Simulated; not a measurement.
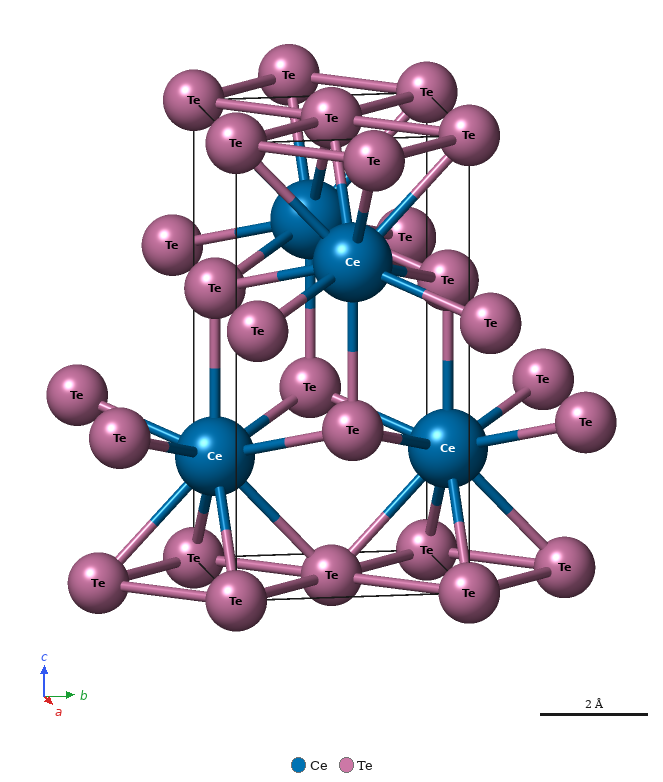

*The input geometry (ball-and-stick view of the cell of the calculation, seen slightly off an axis; bonded neighbours outside the cell are drawn too).*

Near neighbours in the crystal (not all of them lie inside the picture): Ce has 9 Te at 3.21 to 3.26 Å; Te has 5 Ce at 3.21 to 3.26 Å; Te has 4 Ce at 3.24 Å and 4 Te at 3.15 Å.

## Geometry relaxation, with input and output: CeTe2

CeTe2 (P4/nmm, 6 atoms in the cell), computed with DFT PBEsol, scalar-relativistic, plane waves, PAW, no spin polarisation.

Input:
```yaml
crystal:
  lattice:
    - [4.4519640761, 0.0, 0.0]
    - [0.0, 4.4519640761, 0.0]
    - [0.0, 0.0, 8.7491106125]
  atoms:
    - { symbol: Ce, position: [0.5, 0.0, 0.2690482023] }
    - { symbol: Ce, position: [0.0, 0.5, 0.7309517977] }
    - { symbol: Te, position: [0.5, 0.0, 0.6361055482] }
    - { symbol: Te, position: [0.0, 0.5, 0.3638944518] }
    - { symbol: Te, position: [0.0, 0.0, 0.0] }
    - { symbol: Te, position: [0.5, 0.5, 0.0] }
basis:
  ecutwfc: 420
  ecutrho_ratio: 4
kpoints:
  mp_grid: { grid: [6, 6, 4] }
hamiltonian:
  xc: pbesol
scf:
  occupations: { method: gaussian, width: 0.05 }
output:
  forces: true
  stress: true
  eigenvalues: true
relax:
  f_tol: 0.01
  max_steps: 30
  cell: { stress_tol: 0.04 }
```

Hardware: 4 threads of Intel Xeon @ 2.70GHz, 189 GiB of memory available, shared host.

Launch command:
```bash
dft run input.yaml --threads 4 --pin off --max-ram 8192MiB --backend cpu --events-out ev --progress --plain --runs-dir out
```

Log:
```
band count auto-derived: 63 (N_el = 88.0; filled up to band 44; 53 by the electrons, moments and atoms)
Engine: dft, x86_64-unknown-linux-gnu
Pseudopotentials: kind: paw
Pseudopotential: Ce, paw, valence charge 12, recommended cutoff 420 eV (normal), Ce.paw
Pseudopotential: Te, paw, valence charge 16, recommended cutoff 420 eV (normal), Te.paw
Functional definition: PBEsol
  exchange = pbesol_x
  correlation = pbesol_c
Crystal: 6 atoms, lattice volume = 173.407 Å³
Basis set: ecut = 420 eV, 3429 PW (Γ), exchange–correlation on 60×60×120 points (8 copies of the dense FFT grid, shifted against one another)
Bands: 63, of which v1, the nominal top of the filled ones, is band 44 counted from 1 (43 counted from 0)
Symmetry: 16 space group operations
Space group: P4/nmm (ITA 129), of the structure as read, at distance tolerance 5.6e-5 Å
k-points: 30 of 144
Non-local potential: Ce, projectors of the file, l = 0: 3, l = 1: 2, l = 2: 2, l = 3: 3
Non-local potential: Te, projectors of the file, l = 0: 2, l = 1: 2, l = 2: 2, l = 3: 2
PAW form: soft (Blöchl's): semilocal exchange-correlation on the pseudo side does not see the compensation charge
PAW frozen core: Ce, regenerated for the run's functional, and the local potential with it (the file was generated under x = pbe(κ = 0.804, μ = 0.2195149727645171), c = pbe(β = 0.06672455060314922))
PAW frozen core: Te, regenerated for the run's functional, and the local potential with it (the file was generated under x = pbe(κ = 0.804, μ = 0.2195149727645171), c = pbe(β = 0.06672455060314922))
PAW one-centre angular grid: Ce, 590 points (default); XC on 64 Gauss nodes
PAW one-centre angular grid: Te, 590 points (default); XC on 64 Gauss nodes
Initial density: superposition of atomic densities (neutral atoms: chi_scale 0, normalization atom), corrected by the library's trained network
Initial wavefunctions: pseudopotential atomic-orbital guess
Functional: x = pbesol(κ = 0.804, μ = 0.12345679012345678), c = pbesol(β = 0.046)
SCF iter   1: F=—  HF=-40582.809186 eV  |F-HF|=—  |Δ(HF+E_count)|=         —  Δρ=5.85e-3  dr2=2.98e-2  ethr=1.77e-3  ⟨swp⟩=6.1  Hψ=7513  notcnv=0  defer=2
preconditioner: auto → Kerker (q_TF=auto, 2.437 Å⁻¹)  [metal: Δε(μ)=0.006 eV  Ē_g=9.367 eV  σ=0.050 eV  W_gap=0.07  n_scr=38 (ndim 8)  ℏωp=18.7 eV  f_vac=0.001  D(μ)=18.28/eV (n_scr^D=240)]
SCF iter   2: F=—  HF=-40582.809922 eV  |F-HF|=—  |Δ(HF+E_count)|=   7.36e-4  Δρ=3.55e-3  dr2=1.41e-2  ethr=3.39e-5  ⟨swp⟩=2.0  Hψ=2702  notcnv=0  defer=52
SCF iter   3: F=—  HF=-40582.815053 eV  |F-HF|=—  |Δ(HF+E_count)|=   5.13e-3  Δρ=3.03e-3  dr2=8.06e-3  ethr=1.61e-5  ⟨swp⟩=2.0  Hψ=2840  notcnv=0  defer=52
SCF iter   4: F=—  HF=-40582.811730 eV  |F-HF|=—  |Δ(HF+E_count)|=   3.32e-3  Δρ=5.03e-4  dr2=9.03e-4  ethr=9.16e-6  ⟨swp⟩=2.0  Hψ=2379  notcnv=0  defer=52
SCF iter   5: F=—  HF=-40582.811627 eV  |F-HF|=—  |Δ(HF+E_count)|=   1.03e-4  Δρ=2.33e-4  dr2=4.06e-4  ethr=1.03e-6  ⟨swp⟩=2.1  Hψ=3029  notcnv=0  defer=52
SCF iter   6: F=—  HF=-40582.811585 eV  |F-HF|=—  |Δ(HF+E_count)|=   4.15e-5  Δρ=1.15e-4  dr2=1.28e-4  ethr=4.61e-7  ⟨swp⟩=1.9  Hψ=1849  notcnv=0  defer=52
SCF iter   7: F=—  HF=-40582.811571 eV  |F-HF|=—  |Δ(HF+E_count)|=   1.46e-5  Δρ=3.62e-5  dr2=7.09e-6  ethr=1.45e-7  ⟨swp⟩=2.0  Hψ=2038  notcnv=0  defer=52
SCF iter   8: F=—  HF=-40582.811514 eV  |F-HF|=—  |Δ(HF+E_count)|=   5.69e-5  Δρ=9.78e-6  dr2=5.75e-7  ethr=8.06e-9  ⟨swp⟩=2.0  Hψ=2086  notcnv=0  defer=55
SCF iter   9: F=-40582.811514 eV  HF=-40582.811514 eV  |F-HF|=3.41e-8  |Δ(HF+E_count)|=   7.49e-8  Δρ=3.56e-6  dr2=5.51e-8  ethr=1.14e-10  ⟨swp⟩=8.6  Hψ=8704  notcnv=0
SCF 1 converged in 9 iterations: F = -40582.811514 eV  dr2 = 5.51e-8
  greatest PAW one-centre occupation: 0.998 electrons in one spin orbital (limit 2), on the Te atom at site 5 (counted from 0), in its partial waves of l = 2
relax step   1: F+E_penalty+E_count = -40582.81151382 eV  Δ(F+E_penalty+E_count) = +0.000e0 eV  max|allowed force component| = 3.762e-3 eV/Å  Δτ_max = 0.0000 Å  P = -0.018 GPa  Ω = 173.407 Å³  (9 SCF iters, dr2 threshold 1.00e-7 eV, accepted)
Initial density: handed on by an earlier stage of this run
Initial wavefunctions: pseudopotential atomic-orbital guess (no wavefunctions were taken with the density)
iter 1 solved again at ethr=8.04e-7 eV; its pass at ethr=3.10e-3 eV (dr2=7.07e-4 eV) is discarded
SCF iter   1: F=—  HF=-40582.811570 eV  |F-HF|=—  |Δ(HF+E_count)|=         —  Δρ=3.80e-6  dr2=6.36e-8  ethr=8.04e-7  ⟨swp⟩=3.3  Hψ=12658  notcnv=0
eigensolver tolerance schedule: the retry pair's looser diagonalisation over-reported the residual by 11123.96 of it (diagonalisation noise at an unbounded share of the residual, at the tolerance the schedule requests for it); recorded, not acted on — ethr = c·dr2/N_el stays at c = 1.0e-1
preconditioner: auto → Kerker (q_TF=auto, 2.437 Å⁻¹)  [metal: Δε(μ)=0.004 eV  Ē_g=9.353 eV  σ=0.050 eV  W_gap=0.04  n_scr=38 (ndim 8)  ℏωp=18.7 eV  f_vac=0.001  D(μ)=18.83/eV (n_scr^D=240)]
SCF iter   2: F=—  HF=-40582.811514 eV  |F-HF|=—  |Δ(HF+E_count)|=   5.61e-5  Δρ=2.47e-6  dr2=2.73e-8  ethr=7.23e-11  ⟨swp⟩=3.5  Hψ=4539  notcnv=0
SCF iter   3: F=—  HF=-40582.811514 eV  |F-HF|=—  |Δ(HF+E_count)|=   1.08e-9  Δρ=1.27e-6  dr2=1.12e-8  ethr=3.11e-11  ⟨swp⟩=1.7  Hψ=2764  notcnv=0
SCF iter   4: F=—  HF=-40582.811514 eV  |F-HF|=—  |Δ(HF+E_count)|=  5.97e-10  Δρ=6.26e-7  dr2=1.26e-9  ethr=1.28e-11  ⟨swp⟩=1.9  Hψ=2049  notcnv=0
SCF iter   5: F=—  HF=-40582.811514 eV  |F-HF|=—  |Δ(HF+E_count)|=  2.33e-10  Δρ=4.59e-7  dr2=2.53e-10  ethr=1.44e-12  ⟨swp⟩=2.4  Hψ=2759  notcnv=0
SCF iter   6: F=—  HF=-40582.811514 eV  |F-HF|=—  |Δ(HF+E_count)|=  4.37e-11  Δρ=2.48e-7  dr2=8.23e-11  ethr=1.00e-12  ⟨swp⟩=1.0  Hψ=1890  notcnv=0
SCF iter   7: F=-40582.811514 eV  HF=-40582.811514 eV  |F-HF|=7.28e-12  |Δ(HF+E_count)|=  4.37e-11  Δρ=6.96e-8  dr2=1.69e-11  ethr=1.00e-12  ⟨swp⟩=4.5  Hψ=6324  notcnv=0
SCF 2 converged in 7 iterations: F = -40582.811514 eV  dr2 = 1.69e-11
relax step   2: F+E_penalty+E_count = -40582.81151385 eV  Δ(F+E_penalty+E_count) = -3.000e-8 eV  max|allowed force component| = 3.745e-3 eV/Å  Δτ_max = 0.0000 Å  P = -0.018 GPa  Ω = 173.407 Å³  stress off target by 2.45e-2 GPa  SCF on the basis re-selected at this cell (its energy is not comparable with the rows above)  (7 SCF iters)
```

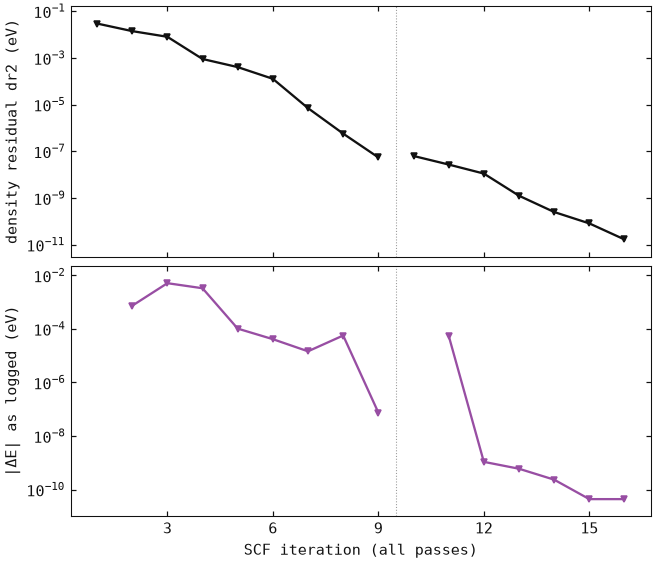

*Convergence of the self-consistent field: density residual dr2 and size of the energy change against the SCF iteration. The dotted lines part the SCF passes of the relaxation: geometry steps, rejected trials and re-solves on a re-selected basis.*

The passes take 9 and 7 iterations.

```
basis re-selected at this cell: Δ(F+E_penalty+E_count) = -3.000e-8 eV, ΔP = +0.000 GPa vs the last step (what re-selecting the basis moved, of the pressure what is left beyond the Pulay correction that the steps carried, after the strain that the cell walked since its last selection, with what the two solves' SCF thresholds leave and, on support functions, any second-order correction that the steps lacked; it is no measure of the basis error at this ecutwfc). This SCF's stress stands 2.45e-2 GPa from its target on what of the cell is left free (relax.cell.stress_tol is 4.00e-2 GPa) and its largest allowed force component is 3.74e-3 eV/Å (relax.f_tol is 1.00e-2 eV/Å): within both
SCF converged after 7 iterations
Free energy (F): -40582.811514 eV
Harris-Foulkes:  -40582.811514 eV  (|F-HF|=7.28e-12)
Internal energy: -40582.787978 eV  (E = F + TS)
E sigma→0 (E₀):  -40582.799746 eV
Entropy (-TS):   -0.023536 eV (-3.923 meV/atom)
Fermi energy:    12.602817 eV
--- Per-component energies (eV) ---
  E_band       = -888.292667
  E_kinetic    = 1465.951578
  E_local      = -5330.066220  (includes V_loc(G=0)·N_el)
  E_nonlocal   = -1301.670011
  E_hartree    = 3324.923941
  E_xc         = -938.700139
  E_vxc        = -913.507129  (∫ρ·V_xc dr)
  E_paw        = -29122.305744  (= ΣΔE_a)
  E_vpaw       = -1458.848017  (= ΣTr[D̂ρ^β])
  E_aug_tail   = -0.000769  (compensation charges beyond the density's cutoff)
  E_ewald      = -8682.872466
  E_core_change = 1.951852  (= ΣΔE_core)
  E_smearing   = -0.023536  (= −TS)
  E_closure    = 0.000000  (closes the sum)
  Σ components = -40582.811514   (vs F -40582.811514, Δ=0.00e0)
--- Forces (eV/Å), atoms counted from 1 ---
  atom   1  Ce    -0.00000000     0.00000000    -0.00091088
  atom   2  Ce     0.00000000     0.00000000     0.00091088
  atom   3  Te     0.00000000     0.00000000     0.00374499
  atom   4  Te    -0.00000000     0.00000000    -0.00374499
  atom   5  Te     0.00000000     0.00000000     0.00000000
  atom   6  Te    -0.00000000     0.00000000     0.00000000
  max |Σ_I F_I| component: 0.00e0 eV/Å
--- Stress (GPa, compression-positive) ---
       -0.024460      -0.000000      -0.000000
       -0.000000      -0.024460      -0.000000
       -0.000000      -0.000000      -0.005649
  P = ⅓ Tr σ = -0.0182 GPa (-0.182 kbar)
--- Band table (eV; the first three rows and the last of 30) ---
  k-point 0: bands = ["-24.8246", "-24.7917", "-24.7498", "-24.7129", "-24.7034", "-24.7034", "-24.6841", "-24.6841", "-24.6827", "-24.6424", "-24.1441", "-24.1415", "-24.1289", "-24.1275", "-24.1261", "-24.1217", "-24.1202", "-24.1202", "-24.1173", "-24.1173", "-22.4114", "-22.4038", "-5.5338", "-5.3003", "-5.2346", "-5.2346", "-5.2107", "-5.2107", "-0.8704", "1.1795", "1.5036", "2.9119", "7.7219", "7.7406", "7.7406", "8.7850", "9.7849", "9.9384", "9.9384", "11.0579", "11.0579", "12.0545", "12.1651", "12.6573", "12.6573", "12.6910", "12.6931", "12.7060", "12.7060", "12.7196", "12.7714", "12.8282", "12.9374", "13.0019", "13.0019", "13.2144", "13.2144", "13.3379", "13.3379", "13.5637", "14.0115", "14.3439", "14.8939"]
  k-point 1: bands = ["-24.8246", "-24.7917", "-24.7498", "-24.7129", "-24.7034", "-24.7034", "-24.6841", "-24.6841", "-24.6827", "-24.6424", "-24.1441", "-24.1415", "-24.1289", "-24.1275", "-24.1261", "-24.1217", "-24.1202", "-24.1202", "-24.1173", "-24.1173", "-22.4107", "-22.4046", "-5.5042", "-5.3355", "-5.2312", "-5.2312", "-5.2141", "-5.2141", "-0.8071", "0.9949", "1.6061", "2.9121", "7.6615", "7.7420", "7.7420", "9.1628", "9.7542", "9.9080", "9.9080", "11.1109", "11.1109", "11.5277", "12.2122", "12.5974", "12.5974", "12.6613", "12.6725", "12.7254", "12.7627", "12.7627", "12.7638", "12.9014", "12.9474", "12.9476", "12.9476", "13.2145", "13.2145", "13.4704", "13.4704", "13.8647", "14.0568", "14.2922", "14.9286"]
  k-point 2: bands = ["-24.8246", "-24.7917", "-24.7499", "-24.7129", "-24.7033", "-24.7033", "-24.6842", "-24.6842", "-24.6827", "-24.6424", "-24.1441", "-24.1415", "-24.1289", "-24.1275", "-24.1261", "-24.1217", "-24.1202", "-24.1202", "-24.1173", "-24.1173", "-22.4097", "-22.4055", "-5.4481", "-5.3972", "-5.2247", "-5.2247", "-5.2207", "-5.2207", "-0.7369", "0.8460", "1.6663", "2.9122", "7.6098", "7.7434", "7.7434", "9.7251", "9.8372", "9.8793", "9.8793", "10.6407", "11.1645", "11.1645", "12.4444", "12.5601", "12.5601", "12.5662", "12.6830", "12.7352", "12.7522", "12.8103", "12.8103", "12.8893", "12.8893", "12.9207", "12.9615", "13.2146", "13.2146", "13.6020", "13.6020", "14.1557", "14.1871", "14.5083", "14.7169"]
  k-point 29: bands = ["-24.7780", "-24.7780", "-24.7688", "-24.7688", "-24.7071", "-24.7071", "-24.6824", "-24.6824", "-24.6533", "-24.6533", "-24.1469", "-24.1469", "-24.1267", "-24.1267", "-24.1223", "-24.1223", "-24.1208", "-24.1208", "-24.1171", "-24.1171", "-22.3885", "-22.3885", "-5.4017", "-5.4017", "-5.3848", "-5.3848", "-5.3101", "-5.3101", "1.0284", "1.0284", "1.4657", "1.4657", "6.2114", "6.2114", "8.5715", "8.5715", "9.1887", "9.1887", "10.2535", "10.2535", "10.5106", "10.5106", "12.6625", "12.6625", "12.7204", "12.7204", "12.7226", "12.7226", "12.7378", "12.7378", "12.7397", "12.7397", "12.8591", "12.8591", "12.8772", "12.8772", "14.7854", "14.7854", "14.9143", "14.9143", "15.3939", "15.3939", "15.6451"]
--- Relaxed structure (1 steps of the walk, 1 accepted, 1 SCFs on fresh bases) ---
  F+E_penalty+E_count = -40582.81151385 eV   max|allowed force component| = 3.745e-3 eV/Å   (the final SCF, on the basis selected at the relaxed cell)
  cell:  # Å, volume = 173.4072 Å³
    - [4.4519640761, 0.0, 0.0]
    - [0.0, 4.4519640761, 0.0]
    - [0.0, 0.0, 8.7491106125]
  atoms:
    - { symbol: Ce, position: [0.5, 0.0, 0.26904820230000004] }
    - { symbol: Ce, position: [0.0, 0.5, 0.7309517977000001] }
    - { symbol: Te, position: [0.5, 0.0, 0.6361055482000001] }
    - { symbol: Te, position: [0.0, 0.5, 0.3638944518000001] }
    - { symbol: Te, position: [0.0, 0.0, 0.0] }
    - { symbol: Te, position: [0.5, 0.5, 0.0] }
```

Trajectory as extended XYZ (Å, eV, eV/Å), 2 frames, from step=1 to step=2:
```
6
Lattice="4.4520 0.0000 0.0000 0.0000 4.4520 0.0000 0.0000 0.0000 8.7491" Properties=species:S:1:pos:R:3:forces:R:3 step=1 energy=-40582.81151 pressure_GPa=-0.02
Ce    2.2260    0.0000    2.3539    0.0000   0.0000  -0.0008
Ce    0.0000    2.2260    6.3952    0.0000   0.0000   0.0008
Te    2.2260    0.0000    5.5654    0.0000   0.0000   0.0038
Te    0.0000    2.2260    3.1838    0.0000   0.0000  -0.0038
Te    0.0000    0.0000    0.0000    0.0000   0.0000   0.0000
Te    2.2260    2.2260    0.0000    0.0000   0.0000   0.0000
6
Lattice="4.4520 0.0000 0.0000 0.0000 4.4520 0.0000 0.0000 0.0000 8.7491" Properties=species:S:1:pos:R:3:forces:R:3 step=2 energy=-40582.81151 pressure_GPa=-0.02
Ce    2.2260    0.0000    2.3539    0.0000   0.0000  -0.0009
Ce    0.0000    2.2260    6.3952    0.0000   0.0000   0.0009
Te    2.2260    0.0000    5.5654    0.0000   0.0000   0.0037
Te    0.0000    2.2260    3.1838    0.0000   0.0000  -0.0037
Te    0.0000    0.0000    0.0000    0.0000   0.0000   0.0000
Te    2.2260    2.2260    0.0000    0.0000   0.0000   0.0000
```

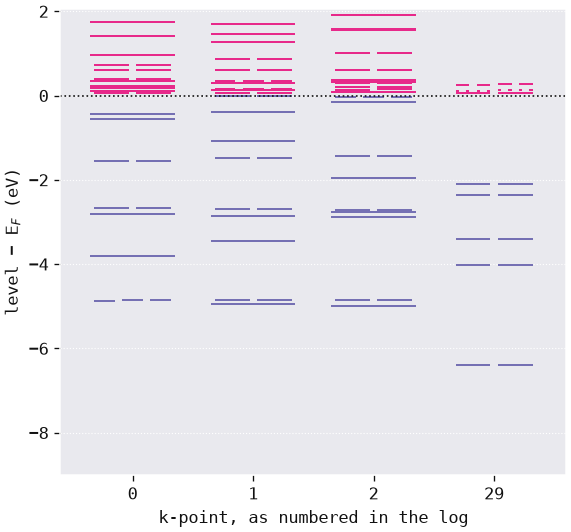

*Kohn–Sham levels near the Fermi level (dotted) at the few k-points that the log prints; levels within 0.02 eV of each other stand side by side.*

The system is metallic on the full mesh.

Results in brief:

| quantity | value |
| --- | --- |
| outcome | converged |
| space group (tolerance 0.01 Å) | P4/nmm (129) |
| electrons treated | 88 |
| free energy | −40582.8115 eV |
| Fermi energy | 12.603 eV |
| gap on the k-point mesh | none (metallic) |
| pressure | −0.02 GPa |
| final volume | 173.41 Å³ |
| largest force (length of the vector) at the end | 0.004 eV/Å |
| final cell | a = 4.452 Å, b = 4.452 Å, c = 8.749 Å, α = 90.00°, β = 90.00°, γ = 90.00° |
| wall time | 15 s (CPU time 53 s) |
| peak memory | 0.77 GiB |

The f shell of Ce is treated without spin polarisation, U or localised f states, so volume, moduli and energies can differ much from those of the real material.
